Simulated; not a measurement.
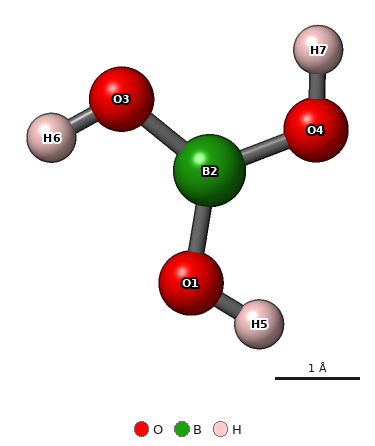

The structure (ball-and-stick view, seen on its broad side; atoms are numbered from 1 in the order of the input).

BH3O3: energy and gradient calculation

BH3O3, SMILES OB(O)O, computed with CCSDT(Q)/STO-3G, RHF.

The geometry comes from this level: PBE0-D4/def2-TZVP. Figures and captions count atoms from 1; the log counts them from 0 in places.

Input file:
```yaml
crystal:
  periodic: [false, false, false]
  atoms:
    - {symbol: O, position_ang: [-1.329950, -0.251650, 0.184550]}
    - {symbol: B, position_ang: [-0.000000, 0.000000, -0.000010]}
    - {symbol: O, position_ang: [0.430260, 1.279290, -0.210830]}
    - {symbol: O, position_ang: [0.899670, -1.027640, 0.026210]}
    - {symbol: H, position_ang: [-1.506600, -1.184610, 0.322580]}
    - {symbol: H, position_ang: [-0.292710, 1.910130, -0.207270]}
    - {symbol: H, position_ang: [1.799320, -0.725540, -0.115220]}
basis:
  gaussian: {orbitals: STO-3G, fitting: {mean_field: x2c-jfit}}
correlation: {method: ccsdt_q}
output: {forces: true}
```

Machine: 1 thread of AMD EPYC (Zen 5), 32 GiB of memory available, shared host.

Run as:
```bash
dft run input.yaml --threads 1 --pin off --max-ram 2610MiB --events-out events.jsonl --progress --plain --runs-dir runs
```

The program's output:
```
Functional definition: HF
  name "HF"
  exchange = exact_x
  correlation = 0
313 factors; integrals over basis functions are off by at most 2.4e-3 eV
mean field evaluation 1: about -6740.0857 eV, gradient 2.8e1 eV
mean field evaluation 2: about -6742.5354 eV, gradient 6.5e0 eV
mean field evaluation 4: about -6742.6602 eV, gradient 6.7e-2 eV
mean field evaluation 8: about -6742.5355 eV, gradient 6.5e0 eV
mean field -6742.66019139 eV, -247.7881916944 hartree, gradient 1.0e-6 eV, S^2 0.000000; 0 other end points of the search recorded, 0 dependent functions left out
4 core orbitals not correlated: weight in the atoms' cores, before any rotation towards them, 1.000 or more for the frozen orbitals, at most 0.000 for the correlated occupied ones
reference -6742.66019139 eV, -247.7881916944 hartree; 12, 12 occupied and 7, 7 virtual orbitals, 313 factors
second order -4.07564401 eV of doubles, -0.00000000 eV of singles
cycle   1  -4.54057092 eV  change   -4.6e-1 eV  update   9.5e-2
cycle   2  -4.92676435 eV  change   -3.9e-1 eV  update   3.7e-2
cycle   3  -5.07804812 eV  change   -1.5e-1 eV  update   1.8e-2
cycle   4  -5.08636404 eV  change   -8.3e-3 eV  update   3.5e-3
cycle   5  -5.08414021 eV  change    2.2e-3 eV  update   1.6e-3
cycle   6  -5.08295211 eV  change    1.2e-3 eV  update   4.3e-4
cycle   7  -5.08297252 eV  change   -2.0e-5 eV  update   1.6e-4
cycle   8  -5.08304034 eV  change   -6.8e-5 eV  update   4.8e-5
cycle   9  -5.08305740 eV  change   -1.7e-5 eV  update   1.6e-5
cycle  10  -5.08305931 eV  change   -1.9e-6 eV  update   5.5e-6
cycle  11  -5.08305911 eV  change    2.0e-7 eV  update   1.9e-6
perturbative correction 0.00156171 eV, 0.0000573917 hartree
the calculation of the forces begins
Total energy: -6747.74168879 eV, -247.9749332795 hartree
Atom 0 at    -1.329950    -0.251650     0.184550 Å, force    -0.663086     3.335125    -0.344578 eV/Å
Atom 1 at    -0.000000     0.000000    -0.000010 Å, force    -0.000111     0.000219    -0.000099 eV/Å
Atom 2 at     0.430260     1.279290    -0.210830 Å, force     3.216318    -1.135662    -0.226451 eV/Å
Atom 3 at     0.899670    -1.027640     0.026210 Å, force    -2.553885    -2.200393     0.570912 eV/Å
Atom 4 at    -1.506600    -1.184610     0.322580 Å, force    -0.196343    -3.209242     0.427485 eV/Å
Atom 5 at    -0.292710     1.910130    -0.207270 Å, force    -2.687924     1.814470     0.080141 eV/Å
Atom 6 at     1.799320    -0.725540    -0.115220 Å, force     2.885030     1.395484    -0.507410 eV/Å
Dipole moment:     0.000022     0.000000     0.000051 e Å
```

Results in brief:

- outcome: converged
- total energy: −247.974933 hartree
- SCF energy: −247.788192 hartree
- MP2 energy: −247.937969 hartree
- correlation energy: −0.186742 hartree
- basis functions: 23
- largest force: 3.419 eV/Å
- T1 diagnostic: 0.013
- SCF solution under orbital rotations: stable
- wall time: 9.3 s
- peak memory: 0.31 GiB
